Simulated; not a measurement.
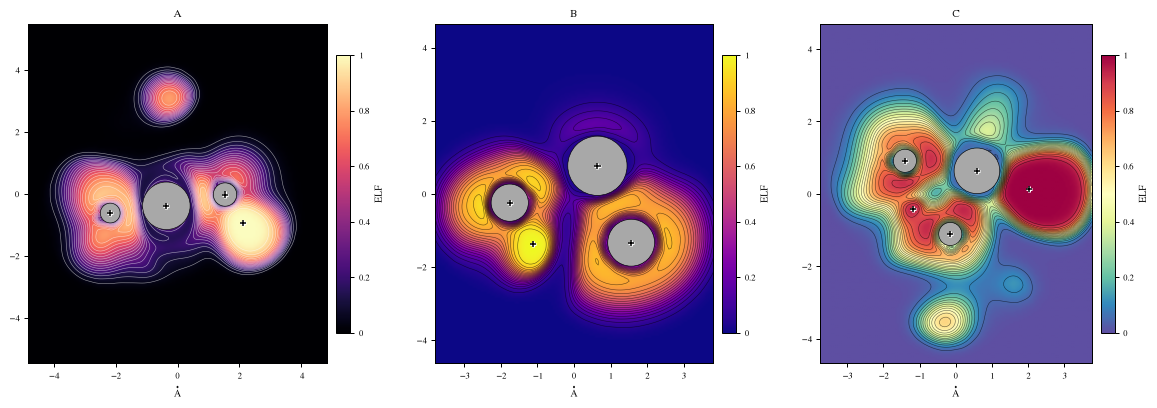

The electron localisation function of 3 systems, each on a plane through atoms (crosses mark nuclei in the plane; grey discs cover the cores).

Theory: RKS PBE0-D4/def2-TZVPP.

System 1: CH5NZn···CH4, the plane of atoms Zn1, C3 and H11. The product side of a reaction path; geometry: PBE0-D4/def2-TZVP; a saddle point, not a minimum.

```yaml
atoms:
  - { symbol: Zn, position_ang: [-0.7662, 0.9325, -0.6105] }
  - { symbol: C, position_ang: [1.4978, -1.1366, 1.1649] }
  - { symbol: C, position_ang: [-1.7287, -0.6038, -1.2652] }
  - { symbol: H, position_ang: [1.4810, -0.0459, 1.1684] }
  - { symbol: N, position_ang: [0.2117, 2.3105, 0.0829] }
  - { symbol: H, position_ang: [0.5189, -1.5218, 1.4523] }
  - { symbol: H, position_ang: [1.7476, -1.4976, 0.1666] }
  - { symbol: H, position_ang: [2.2457, -1.4938, 1.8727] }
  - { symbol: H, position_ang: [-2.5768, -0.8326, -0.6150] }
  - { symbol: H, position_ang: [-1.0792, -1.4818, -1.2920] }
  - { symbol: H, position_ang: [-2.1143, -0.4320, -2.2724] }
  - { symbol: H, position_ang: [0.8169, 2.8288, -0.5382] }
  - { symbol: H, position_ang: [-0.2544, 2.9739, 0.6856] }
```

System 2: CH4AlBrCl2, the plane of atoms Cl2, Al1 and Br6. The product side of a reaction path; geometry: PBE0-D4/def2-TZVP; a saddle point, not a minimum.

```xyz
9

Al   -0.4632    0.1502    0.5505
Cl    2.0659   -0.0203    1.1335
C    -0.3753    0.2378   -1.3772
Cl   -0.9630    1.8394    1.6991
H     1.7097   -1.1174    1.7187
Br   -0.8717   -1.8634    1.5785
H     0.1544    1.1347   -1.7085
H    -1.3837    0.2768   -1.7996
H     0.1268   -0.6379   -1.7950
```

System 3: CH11N3Si, the plane of atoms Si1, N7 and H6. A transition-state structure; geometry: PBE0-D4/def2-TZVP.

```xyz
16

Si   -0.4680    0.5222   -0.5284
N     0.3529   -1.1709   -1.2370
H    -1.7872   -0.1906   -0.5395
H    -0.9006    1.7656    0.2537
N     0.2868    1.4341   -1.7722
H     0.6601   -1.0803    0.0729
N     0.5011   -0.1973    0.9294
C    -0.2433   -0.4226    2.1594
H    -0.3021   -1.8660   -1.5686
H     1.1514   -1.1534   -1.8591
H     0.5947    1.0442   -2.6463
H     0.1628    2.4323   -1.8008
H     1.3377    0.3496    1.1039
H    -0.7170    0.4991    2.5119
H    -1.0320   -1.1533    1.9721
H     0.4027   -0.8130    2.9486
```

Match each panel to its system.

Answer. Panel A is system 1, CH5NZn···CH4: the plane holds Zn, C, N and H. Zn–N (1.83 Å): the ELF peaks at about 0.85 in the valence shell of N, 0.6 Å from its nucleus, and is about 0.30 at the midpoint. Panel B is system 2, CH4AlBrCl2: the plane holds Al, Cl, H and Br. Al–Br (2.30 Å): the ELF peaks at about 0.85 in the valence shell of Br, 1.1 Å from its nucleus, and is about 0.85 at the midpoint. Panel C is system 3, CH11N3Si: the plane holds Si, N and H.

Timing: 3 timed runs behind this (PBE0-D4/def2-TZVPP; inputs of 9 to 16 atoms) took 2.3 to 3 s of wall time each, on 8 threads of Arm Neoverse V1 or Arm Neoverse V2. Launch command: `dft run in.yaml --threads 8 --pin off --events-out ev --progress --plain --max-ram 19148MiB`. The hosts were shared with other jobs. The program was a development build.
